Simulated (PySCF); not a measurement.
## NMR shielding calculation, with input and output: C$_{2}$H$_{4}$N$_{2}$O$_{2}$Si

System: C$_{2}$H$_{4}$N$_{2}$O$_{2}$Si, SMILES O[SiH2]c1ncon1.
Method: GIAO mPW1PW91/pcSseg-1 NMR shielding, non-relativistic, gas phase (PySCF 2.14.0).

The geometry comes from this level: PBE0-D3(BJ)/def2-SVP. Figures and captions count atoms from 1; the log counts them from 0 in places.

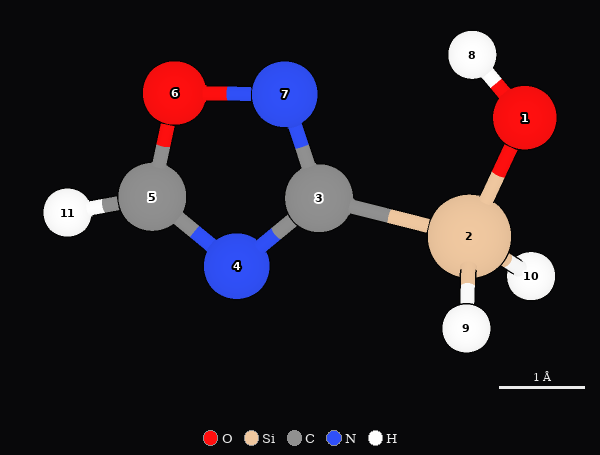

**Figure 1.** The input geometry (ball-and-stick view, seen at a tilt; atoms are numbered from 1 in the order of the input).

Input file:
```
{"job": {"kind": "nmr", "xc": "mPW1PW91", "basis": "pcSseg-1", "pop": false}, "charge": 0, "multiplicity": 1}
O     -1.893754    -0.718538     1.275679
Si    -1.281983     0.245776     0.073054
C      0.579482    -0.084674     0.074887
N      1.550871     0.456141    -0.737780
C      2.620257    -0.114916    -0.293033
O      2.402842    -0.953968     0.713081
N      1.054595    -0.931104     0.952077
H     -1.219188    -1.232143     1.737900
H     -1.515542     1.690407     0.344485
H     -1.839265    -0.112114    -1.259351
H      3.649917     0.002556    -0.630740
```

The first line tells a small driver script what to run in PySCF; the rest is the geometry in Å.

Launch command:
```bash
OMP_NUM_THREADS=1 python <driver script> task.json out
```

The program's output:
```
coarse grid: 10576 points
cycle   1  E = -627.7500759679  dE =  1.270e+00  |g| = 8.218e-01  |ddm| = 3.200e+00
cycle   2  E = -627.5694919559  dE =  1.806e-01  |g| = 1.277e+00  |ddm| = 1.569e+00
cycle   3  E = -627.8714514144  dE = -3.020e-01  |g| = 8.942e-02  |ddm| = 1.122e+00
cycle   4  E = -627.8722636911  dE = -8.123e-04  |g| = 6.003e-02  |ddm| = 9.994e-02
cycle   5  E = -627.8729820202  dE = -7.183e-04  |g| = 2.038e-02  |ddm| = 5.122e-02
cycle   6  E = -627.8730574432  dE = -7.542e-05  |g| = 7.297e-03  |ddm| = 1.510e-02
cycle   7  E = -627.8730676000  dE = -1.016e-05  |g| = 1.043e-03  |ddm| = 4.783e-03
cycle   8  E = -627.8730678035  dE = -2.035e-07  |g| = 5.182e-04  |ddm| = 1.150e-03
final grid: 100232 points
cycle   9  E = -627.9317688267  dE = -1.913e-05  |g| = 6.773e-03  |ddm| = 1.675e-02
cycle  10  E = -627.9317494002  dE =  1.943e-05  |g| = 1.234e-02  |ddm| = 1.069e-02
cycle  11  E = -627.9317765224  dE = -2.712e-05  |g| = 1.327e-03  |ddm| = 7.285e-03
cycle  12  E = -627.9317768941  dE = -3.718e-07  |g| = 3.069e-04  |ddm| = 1.055e-03
cycle  13  E = -627.9317769093  dE = -1.513e-08  |g| = 1.506e-04  |ddm| = 2.802e-04
cycle  14  E = -627.9317769138  dE = -4.576e-09  |g| = 4.319e-05  |ddm| = 1.241e-04
cycle  15  E = -627.9317769142  dE = -4.034e-10  |g| = 1.258e-05  |ddm| = 4.006e-05
```

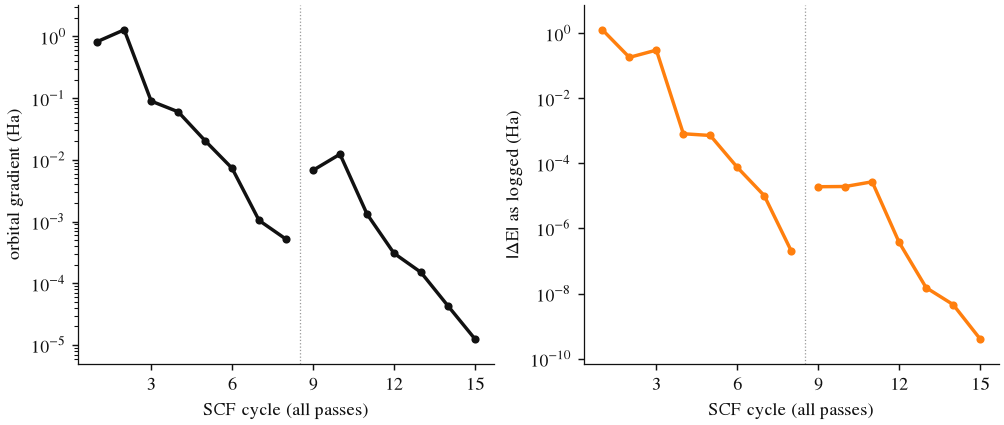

**Figure 2.** Convergence of the self-consistent field: orbital gradient and size of the energy change against the SCF cycle. The dotted line marks the change from a coarse to the final integration grid. The first 8 cycles use a coarse grid, the final grid takes over at cycle 9, and the field converges after 15 cycles in all.

```
converged SCF energy = -627.9317769142

GIAO shielding tensors (ppm)
atom      isotropic    diamagn.    paramagn.     s11        s22        s33       span
  0 O      331.439     388.592     -57.152    308.216    314.512    371.590     63.374
  1 Si     380.505     878.844    -498.339    318.860    373.558    449.097    130.237
  2 C       10.305     257.353    -247.048    -82.638      3.020    110.534    193.172
  3 N      -22.674     326.491    -349.166   -203.060    -79.616    214.654    417.714
  4 C       13.427     256.074    -242.647    -71.554     17.609     94.226    165.780
  5 O     -100.411     399.339    -499.750   -230.779   -185.378    114.923    345.702
  6 N     -144.077     326.604    -470.681   -359.952   -136.322     64.041    423.992
  7 H       29.044      31.733      -2.689     18.456     25.805     42.871     24.415
  8 H       25.934      28.243      -2.309     22.642     24.477     30.682      8.040
  9 H       25.935      28.335      -2.400     22.633     24.479     30.693      8.060
 10 H       22.685      27.679      -4.994     20.179     23.169     24.707      4.527
```

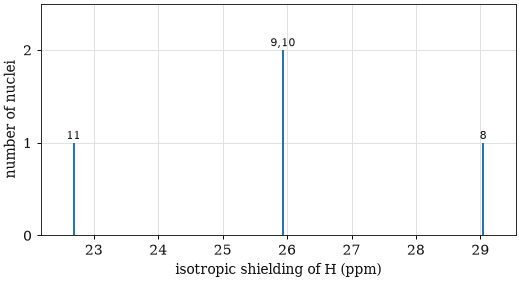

**Figure 3.** Isotropic shieldings of the hydrogen nuclei in this fixed geometry, labelled by atom number; shielding grows to the right, so chemical shift grows to the left. The least shielded is H11 (22.7 ppm), the most shielded H8 (29.0 ppm).

Results in brief:

- outcome: converged
- total energy: −627.931777 hartree
- HOMO: −8.89 eV
- LUMO: −1.27 eV
- dipole moment: 2.19 D
- isotropic shielding, O: −100.4 to 331.4 ppm
- isotropic shielding, Si: 380.5 ppm
- isotropic shielding, C: 10.3 to 13.4 ppm
- isotropic shielding, N: −144.1 to −22.7 ppm
- isotropic shielding, H: 22.7 to 29.0 ppm
- hardware: 1 CPU thread, shared host
- wall time: 19 s
- peak memory: 0.76 GiB

Hardware: one thread of Intel Xeon Platinum 8175M. The machine was shared with other jobs.
